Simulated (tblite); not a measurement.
**Molecular dynamics of C3H10OSi (part 1 of 3)**

C3H10OSi, SMILES CC(C)O[SiH3], computed with GFN2-xTB Langevin dynamics, gas phase (tblite 0.8.0).

It belongs to a series of runs on one base structure; here: H on Si replaced by OiPr.

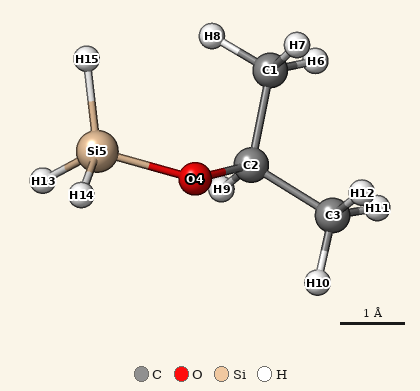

*The structure as given in the input (ball-and-stick view, seen at a tilt; atoms are numbered from 1 in the order of the input).*

## The input
```
{"job": {"kind": "md", "xc": "GFN2-xTB", "basis": "xTB", "temperature": 600, "steps": 2000, "every": 50}, "charge": 0, "multiplicity": 1}
C     -0.727761     1.269552     0.446088
C     -0.324407    -0.195758     0.577707
C     -1.531112    -1.117831     0.423331
O      0.614923    -0.549862    -0.401324
Si     2.128740    -0.059417    -0.668134
H     -1.479252     1.520618     1.189757
H     -1.132646     1.449094    -0.546985
H      0.139476     1.909054     0.589376
H      0.128320    -0.352317     1.569006
H     -1.220903    -2.155000     0.519169
H     -2.274035    -0.897026     1.184842
H     -1.973020    -0.979840    -0.560472
H      2.964892    -0.231416     0.525639
H      2.479248    -0.956162    -1.756807
H      2.203124     1.354302    -1.055552
```

The first line tells a small driver script what to run in tblite; the rest is the geometry in Å.

Machine: 1 CPU thread, shared host.

Launched with:
```bash
OMP_NUM_THREADS=1 python <driver script> task.json out
```

## Output
```
t/fs     T/K      E/eV
    0.0   478.5   -472.85955
   25.0   400.5   -472.24829
   50.0   464.6   -471.98442
   75.0   580.0   -472.13327
  100.0   608.5   -471.90571
  125.0   590.7   -471.84030
  150.0   517.3   -471.55519
  175.0   856.8   -472.26364
  200.0   732.2   -471.98965
  225.0   495.2   -471.89612
  250.0   598.3   -471.42053
  275.0   682.8   -471.36103
  300.0   582.3   -471.27817
  325.0   774.6   -471.39597
  350.0   829.6   -470.74940
  375.0  1243.4   -471.53902
  400.0  1190.0   -471.30477
  425.0   832.2   -471.31584
  450.0   706.3   -471.39038
  475.0   595.5   -471.20141
  500.0   838.9   -471.78726
  525.0   486.6   -471.70081
  550.0   468.6   -472.28553
  575.0   524.2   -472.06298
  600.0   559.1   -471.75785
  625.0   551.8   -471.74411
  650.0   737.1   -471.63706
  675.0   675.7   -471.57309
  700.0   885.4   -472.01404
  725.0   702.5   -471.60655
  750.0   803.7   -471.48832
  775.0   585.7   -471.43090
  800.0   802.8   -471.96058
  825.0   595.9   -471.51502
  850.0   448.3   -471.18248
  875.0   507.4   -471.22690
  900.0   645.1   -471.95977
  925.0   359.2   -471.55043
  950.0   514.7   -471.85745
  975.0   641.3   -471.73200
 1000.0   383.6   -471.41797
```

## Trajectory as extended XYZ (Å, eV, eV/Å), 41 frames, from step=0 to step=40
```
15
Properties=species:S:1:pos:R:3:forces:R:3 step=0 time_fs=0.0 energy=-472.85955 temperature=478.5
C    -0.7278    1.2696    0.4461    0.0016   0.0010  -0.0001
C    -0.3244   -0.1958    0.5777   -0.0003   0.0001   0.0021
C    -1.5311   -1.1178    0.4233   -0.0005   0.0009   0.0017
O     0.6149   -0.5499   -0.4013   -0.0041  -0.0038  -0.0040
Si    2.1287   -0.0594   -0.6681    0.0054   0.0064  -0.0053
H    -1.4793    1.5206    1.1898   -0.0034  -0.0033  -0.0048
H    -1.1326    1.4491   -0.5470   -0.0018   0.0049   0.0010
H     0.1395    1.9091    0.5894   -0.0015   0.0043   0.0005
H     0.1283   -0.3523    1.5690   -0.0021  -0.0053   0.0017
H    -1.2209   -2.1550    0.5192    0.0065  -0.0007  -0.0007
H    -2.2740   -0.8970    1.1848   -0.0006  -0.0033  -0.0012
H    -1.9730   -0.9798   -0.5605   -0.0029   0.0053   0.0058
H     2.9649   -0.2314    0.5256   -0.0004  -0.0010   0.0015
H     2.4792   -0.9562   -1.7568    0.0000  -0.0046   0.0030
H     2.2031    1.3543   -1.0556    0.0040  -0.0010  -0.0010
15
Properties=species:S:1:pos:R:3:forces:R:3 step=1 time_fs=25.0 energy=-472.24829 temperature=400.5
C    -0.7610    1.2663    0.4459   -1.3851  -1.2817  -1.9685
C    -0.3013   -0.1904    0.6344   -1.4326  -0.6135  -1.8935
C    -1.5324   -1.0955    0.3739   -0.7636  -0.3209   0.2964
O     0.6774   -0.6118   -0.3103   -0.6875   0.2201   0.6778
Si    2.1097   -0.0319   -0.7026    1.7913  -0.6553  -0.3449
H    -1.2334    1.5191    1.3643   -0.5742   0.5942   0.3286
H    -1.5235    1.3466   -0.4986    1.7237  -0.1605   2.2896
H     0.0733    1.8760    0.2419    0.7584   0.8048  -0.1371
H    -0.0043   -0.4111    1.6436    0.6584   0.2127   0.4749
H    -1.2703   -2.1504    0.5440    0.0533   0.3395  -0.4380
H    -2.3471   -0.9030    1.1035    0.5347   0.2188  -0.3433
H    -1.9774   -0.9484   -0.6385    0.6606  -0.2002   0.7339
H     3.1059   -0.2016    0.4568   -0.7145   0.3039  -0.6781
H     2.6370   -0.8610   -1.8596   -0.5486   0.1938   0.7532
H     2.0941    1.3006   -1.2840   -0.0742   0.3443   0.2488
15
Properties=species:S:1:pos:R:3:forces:R:3 step=2 time_fs=50.0 energy=-471.98442 temperature=464.6
C    -0.7205    1.2547    0.4796    0.8619   2.3742   0.2582
C    -0.3315   -0.2205    0.6114   -1.6688   0.0805  -3.4690
C    -1.5965   -1.1181    0.3315    0.4244   0.3698   4.0503
O     0.7058   -0.5837   -0.2675   -0.8842  -0.3918   0.2448
Si    2.1224   -0.0335   -0.7394    0.3876   0.4192   0.2208
H    -1.0037    1.5880    1.4962   -0.0024  -0.0345  -0.4435
H    -1.6069    1.5779   -0.1908    1.7507  -1.0045   0.7010
H     0.2571    1.9290    0.2308   -2.3345  -1.5941   0.2862
H    -0.0460   -0.4798    1.5632    0.9272  -0.1668   2.3764
H    -1.3850   -2.1453    0.7033   -0.1082   0.5733  -0.7521
H    -2.3880   -0.7247    1.0584    0.8343  -0.4244  -0.8717
H    -2.0046   -1.0691   -0.6078   -0.4009  -0.0224  -2.1077
H     3.1635    0.0217    0.2875    0.0368  -0.0230   0.2414
H     2.4388   -1.1189   -1.6283    0.0805  -0.0604  -0.4282
H     1.9994    1.3676   -1.1621    0.0957  -0.0950  -0.3071
15
Properties=species:S:1:pos:R:3:forces:R:3 step=3 time_fs=75.0 energy=-472.13327 temperature=580.0
C    -0.6302    1.2243    0.6167    2.9860   0.9650   4.1883
C    -0.2767   -0.2475    0.6887   -1.3434  -0.5146  -2.4876
C    -1.6114   -1.0253    0.4061    1.8311  -0.4457   1.4845
O     0.6077   -0.5299   -0.4351   -1.0650  -0.1951   1.5990
Si    2.1067   -0.0633   -0.7707   -0.0412  -0.9905   0.2993
H    -1.0828    1.5585    1.6306    0.6346  -0.4574  -1.4748
H    -1.3084    1.4418   -0.1180   -1.1171   0.4749  -1.8254
H     0.3885    1.7878    0.5277   -1.9486  -0.5879  -0.0816
H     0.1086   -0.6724    1.5928    0.7137   0.4402   0.5522
H    -1.4626   -2.0742    0.6372   -0.1450  -0.1439   0.3886
H    -2.4397   -0.6106    0.9329   -0.3601   0.1791   0.4107
H    -1.7520   -1.0020   -0.6084   -0.6299   0.3318  -2.4634
H     2.8929    0.1652    0.4541    0.0308  -0.1588  -0.1790
H     2.3381   -1.1915   -1.6688    0.4046  -0.0095   0.1077
H     2.1320    1.1128   -1.5553    0.0495   1.1124  -0.5185
15
Properties=species:S:1:pos:R:3:forces:R:3 step=4 time_fs=100.0 energy=-471.90571 temperature=608.5
C    -0.5544    1.3647    0.8100   -1.0640  -3.4084   0.2311
C    -0.2521   -0.1722    0.5757   -0.7614  -0.8371   0.5499
C    -1.5190   -1.0671    0.4332    0.1744   2.1095  -2.2874
O     0.4796   -0.5183   -0.5751    1.1790   0.9873  -0.0672
Si    2.0627   -0.1334   -0.7732    1.4146  -0.7696   0.6371
H    -1.3789    1.3625    1.5109    0.0827   0.1428   0.6217
H    -0.9995    1.7351   -0.0603    0.0823   0.8447  -1.4559
H     0.2857    1.8383    1.1982    1.1569   0.9194   0.2255
H     0.2741   -0.6473    1.4415   -0.0316   0.9427  -0.1606
H    -1.2168   -2.0327    0.6121    0.4733  -2.1713   0.5744
H    -2.3074   -0.7717    1.0718   -0.7472   0.2610   0.4671
H    -1.8282   -1.0590   -0.6607    0.0467   0.3008   1.2832
H     2.6708    0.3015    0.5960   -0.5762  -0.0791  -1.0344
H     3.0201   -1.4290   -1.0097   -1.2828   1.2031  -0.0002
H     2.2120    0.9061   -1.8273   -0.1467  -0.4461   0.4158
15
Properties=species:S:1:pos:R:3:forces:R:3 step=5 time_fs=125.0 energy=-471.84030 temperature=590.7
C    -0.5775    1.2392    0.9155   -0.4868  -0.7906  -1.1634
C    -0.2357   -0.2167    0.5544   -0.0531  -1.2735   1.3456
C    -1.5267   -1.0282    0.4011    0.3526  -0.1231  -2.5792
O     0.4620   -0.3207   -0.6283    1.1603   0.3792  -0.1345
Si    2.1048   -0.1846   -0.7602   -2.3542   1.3266  -2.7640
H    -1.4640    1.1757    1.5046   -0.7332   0.2642   0.4830
H    -0.8750    1.7734   -0.0510    1.0721  -0.3430   1.5380
H     0.1886    1.5850    1.5805    0.4432   0.9602  -0.5212
H     0.3438   -0.7536    1.4283   -0.5774   1.1189  -1.1218
H    -1.2868   -2.1321    0.3641   -0.5375   1.2931   0.0456
H    -2.1727   -0.7413    1.1977   -0.6614  -0.3625   0.2636
H    -1.9458   -0.6845   -0.6492    0.4106  -0.8936   2.0587
H     2.6492    0.6521    0.1920    0.9300   1.1322   1.5939
H     2.4777   -1.5166   -0.6884    0.9323  -1.7177  -0.0425
H     2.1611    0.6563   -2.0842    0.1026  -0.9703   0.9982
15
Properties=species:S:1:pos:R:3:forces:R:3 step=6 time_fs=150.0 energy=-471.55519 temperature=517.3
C    -0.5141    1.1370    1.0083   -0.4607   1.5357   0.2219
C    -0.2700   -0.2685    0.5356    0.3242  -0.7902   0.2464
C    -1.6108   -1.0730    0.3837    2.1685  -0.1380  -1.1311
O     0.4983   -0.0184   -0.6511   -0.9568  -1.6525   0.4184
Si    2.0729   -0.2365   -0.7986    1.6078  -0.1641   3.9590
H    -1.3745    1.2567    1.7269    0.8010  -0.0884  -0.8984
H    -0.6522    1.8131    0.0593    0.1529  -1.0898   1.9936
H     0.4158    1.3846    1.5521   -0.5776   0.6094  -0.4173
H     0.3496   -0.8317    1.3430   -0.6350   0.6689  -1.3592
H    -1.3706   -2.1573    0.0393   -0.6879   1.8166   0.9780
H    -1.9946   -0.9028    1.3853   -0.5870  -0.8749  -0.3544
H    -2.1876   -0.5690   -0.3945   -0.1737  -0.2841   0.2919
H     2.6865    0.8979    0.1651   -0.3347  -1.0177  -1.0656
H     2.7855   -1.5962   -0.1913   -0.9533   1.2723  -0.4661
H     2.3561   -0.2986   -2.1299    0.3120   0.1968  -2.4172
15
Properties=species:S:1:pos:R:3:forces:R:3 step=7 time_fs=175.0 energy=-472.26364 temperature=856.8
C    -0.4833    1.1843    1.1789   -1.5675  -0.3559  -0.6599
C    -0.3094   -0.2242    0.5699    0.6491   0.0585   0.6909
C    -1.5751   -1.0253    0.1826    0.8589   1.5750   1.7214
O     0.4703   -0.1332   -0.6292    0.1162   0.0648   1.2829
Si    2.0853   -0.2435   -0.7873   -0.1412  -0.0221  -1.0530
H    -1.0943    1.1709    2.1090   -0.2883  -0.0811  -1.0460
H    -0.8743    1.8424    0.3595    0.3405  -0.2425   1.1919
H     0.4563    1.4664    1.5701    1.1570   0.7330  -0.2794
H     0.2534   -0.7080    1.4240   -0.2447  -0.5016  -1.1307
H    -1.2694   -1.6859   -0.5592    0.3908  -1.7815  -0.6248
H    -2.0535   -1.3990    1.0860    0.0961  -0.3705  -0.3913
H    -2.2224   -0.3693   -0.3204   -1.1140   1.0587  -0.4411
H     3.0057    0.8838   -0.4890   -0.4449  -0.1050   0.1504
H     2.5772   -1.3914   -0.0220   -0.0102  -0.0063  -0.0045
H     2.0116   -0.3928   -2.2721    0.2022  -0.0235   0.5931
15
Properties=species:S:1:pos:R:3:forces:R:3 step=8 time_fs=200.0 energy=-471.98965 temperature=732.2
C    -0.5416    1.1503    1.2122   -0.3220  -3.1307   1.5707
C    -0.3142   -0.2420    0.5955   -0.3887   0.4059  -0.1807
C    -1.5369   -0.8803   -0.0406   -1.4377  -0.1403   1.1555
O     0.5232   -0.1580   -0.5086    0.0381   0.3840  -0.3802
Si    2.0866   -0.2642   -0.7711    1.0382   1.0755   0.3904
H    -0.9728    0.9698    2.2073   -0.0695   0.3683  -0.3168
H    -1.1856    1.6104    0.5801   -1.8485   1.8354  -1.5123
H     0.3574    1.6407    1.3134    1.8490   1.0766   0.1564
H     0.0528   -0.8984    1.4041    0.3604  -0.1150  -0.4400
H    -1.0996   -1.6695   -0.6276   -0.4802  -0.2668  -0.4769
H    -2.1699   -1.3125    0.7454    0.0803  -0.1363  -0.1286
H    -2.2330   -0.2248   -0.6080    1.0365  -0.2388   0.1046
H     2.5682    1.2553   -0.4864   -0.0614  -1.6118  -0.2537
H     2.4284   -1.3797    0.1284    0.5327   0.2423   0.0850
H     2.4272   -0.7013   -2.1380   -0.3271   0.2516   0.2265
15
Properties=species:S:1:pos:R:3:forces:R:3 step=9 time_fs=225.0 energy=-471.89612 temperature=495.2
C    -0.7113    1.0285    1.1955    1.4916   0.1552  -0.2739
C    -0.3929   -0.3275    0.5067    0.4063   2.8266  -0.9410
C    -1.6359   -0.9406   -0.0929   -0.6718   0.1009  -1.1432
O     0.5904   -0.0193   -0.4701    0.5482  -0.8195  -0.3112
Si    2.1973   -0.2203   -0.7175   -0.0459  -0.7261   0.5840
H    -1.0753    0.6928    2.1629   -0.2805   1.0338   0.0494
H    -1.3589    1.6309    0.5739   -0.4872  -0.0731   0.3259
H     0.2601    1.6543    1.2538   -1.4050  -1.1745   0.3523
H     0.0725   -0.8531    1.2798    0.6229  -1.6825   0.9220
H    -1.3536   -1.8840   -0.6457   -0.4994   1.1569   0.3421
H    -2.3435   -1.2044    0.7071    0.2965   0.0965  -0.3122
H    -2.1746   -0.1530   -0.7820    1.1388  -1.6846   1.0585
H     3.0545    0.9283   -0.4327   -0.3706   0.5612  -0.3600
H     3.0644   -1.0710    0.3088   -1.1399   0.0483  -0.8711
H     2.0594   -0.6908   -2.1219    0.3960   0.1808   0.5784
15
Properties=species:S:1:pos:R:3:forces:R:3 step=10 time_fs=250.0 energy=-471.42053 temperature=598.3
C    -0.9258    0.8990    1.1895    3.2452   1.9193  -2.6912
C    -0.3760   -0.3789    0.4255    1.1136   3.3264   0.7187
C    -1.6099   -0.9841   -0.1035    0.5367  -3.4557  -0.7391
O     0.6375   -0.0217   -0.4972   -0.3486   0.4542  -1.2010
Si    2.2668   -0.1093   -0.6516   -1.7176   1.8014  -0.7977
H    -1.4189    0.4740    2.0079   -0.7450   0.4462   1.0682
H    -1.5050    1.4225    0.3888   -0.0621  -0.2425   1.3007
H    -0.0235    1.7084    1.4159   -2.1479  -2.2440  -0.0070
H     0.1981   -0.8905    1.1333    0.1620  -1.6875   1.4252
H    -1.2658   -1.9325   -0.6663   -0.8024   1.5219  -0.1092
H    -2.1404   -1.4749    0.7305   -0.2365   0.8137  -0.2652
H    -2.1900   -0.2622   -0.6716   -0.0081  -0.6033  -0.0560
H     2.7411    1.2583   -0.4424    0.1196  -0.1097   0.3308
H     2.5253   -1.2163    0.1135    1.0074  -1.7911   1.6953
H     2.6907   -0.4454   -1.9824   -0.1164  -0.1493  -0.6728
15
Properties=species:S:1:pos:R:3:forces:R:3 step=11 time_fs=275.0 energy=-471.36103 temperature=682.8
C    -0.9518    0.8071    1.2290    0.9758   1.9281  -3.2811
C    -0.3355   -0.3285    0.3669    1.2505   0.0538   2.2648
C    -1.4970   -1.1121   -0.2311    2.0651  -1.4088   2.2964
O     0.6077   -0.0632   -0.6212   -0.3677   0.8939  -0.2792
Si    2.2261   -0.0054   -0.5431    0.1315   0.2291   2.1269
H    -1.7384    0.3369    1.7617   -0.5261   0.2949   0.5013
H    -1.2724    1.4697    0.3568   -0.5488  -0.2070   1.5378
H    -0.2721    1.4582    1.8201   -0.3287  -1.0122  -0.2046
H     0.3354   -0.7887    1.1107   -0.8585  -1.3688   0.1857
H    -1.0416   -1.8964   -0.7577    0.5943  -1.0919  -1.3676
H    -1.9668   -1.6659    0.5822   -0.8394   0.7168  -0.1533
H    -2.0072   -0.4927   -0.8730   -1.5794   1.0459  -0.8783
H     2.6692    1.3683    0.1829   -0.2676  -1.3919  -0.7984
H     2.8016   -1.2256    0.4301   -0.5336   1.3098  -1.0790
H     2.1894   -0.2141   -1.9435    0.8325   0.0082  -0.8715
15
Properties=species:S:1:pos:R:3:forces:R:3 step=12 time_fs=300.0 energy=-471.27817 temperature=582.3
C    -0.9088    0.7993    1.2129   -4.7473  -3.5884  -3.5821
C    -0.3806   -0.4381    0.3498    1.1992  -0.5712   2.5948
C    -1.4570   -1.2401   -0.3901    1.5716  -0.5012   0.2039
O     0.5947    0.0733   -0.4778   -0.3396   0.2850  -1.5058
Si    2.1764    0.0346   -0.5120    1.0959  -0.1499  -1.3511
H    -1.8956    0.5601    1.7135    1.2956   0.1836  -0.3726
H    -1.0781    1.5421    0.4900   -0.2723   1.2557  -0.6483
H    -0.1628    0.9776    1.7988    3.8812   1.5119   3.7471
H     0.2615   -1.0336    1.1160   -1.5091  -0.0745  -0.8032
H    -1.0785   -2.0049   -1.1005    0.4883   0.2894   0.6048
H    -1.9548   -1.8303    0.4057   -0.7148   1.0440  -0.9451
H    -1.8246   -0.4888   -1.0737   -1.4973  -0.1179   0.4520
H     2.6876    1.1254    0.1768    0.4034   1.8746   1.0493
H     2.9312   -0.9807    0.1217    0.0647  -1.3603   0.6617
H     2.9281    0.1025   -1.7930   -0.9194  -0.0807  -0.1054
```

Time and hardware: the tblite run behind this (15 atoms in its input) took 29 s (wall time) on one thread (processor not recorded).
